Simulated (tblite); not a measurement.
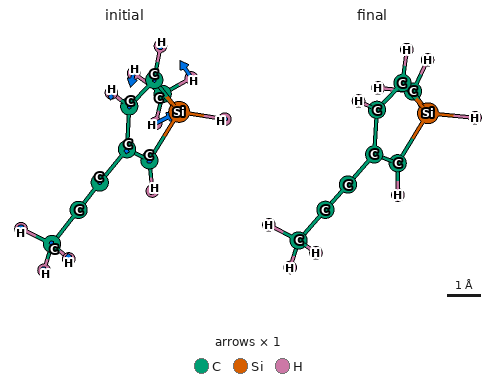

The structure of C$_{8}$H$_{10}$Si before (left) and after (right) a relaxation, at one scale. The blue arrows give the displacements, at their true length.

The picture is a ball-and-stick view, seen from a free direction.

Computed with GFN2-xTB geometry optimisation, gas phase (tblite). 

Question: Summarise the run.

Answer: After 103 geometry steps the energy has fallen by 0.648 eV. An H atom moves most after the best rigid fit: 0.75 Å. By element the largest moves are H 0.75 Å, C 0.18 Å, Si 0.06 Å. Among the contacts that change: C–C 1.487 → 1.410 Å, C–C 1.390 → 1.467 Å, C–Si 1.822 → 1.899 Å, C–H 1.130 → 1.085 Å. Among the angles between lasting bonds that change: C–C–H 130.7° → 121.5°, Si–C–H 121.2° → 129.1°, C–C–H 117.9° → 125.0°. Among other motions, torsion angles change about C–Si by about 35°. Cost: 0.68 s on 1 thread of Arm Neoverse V2 (shared host).
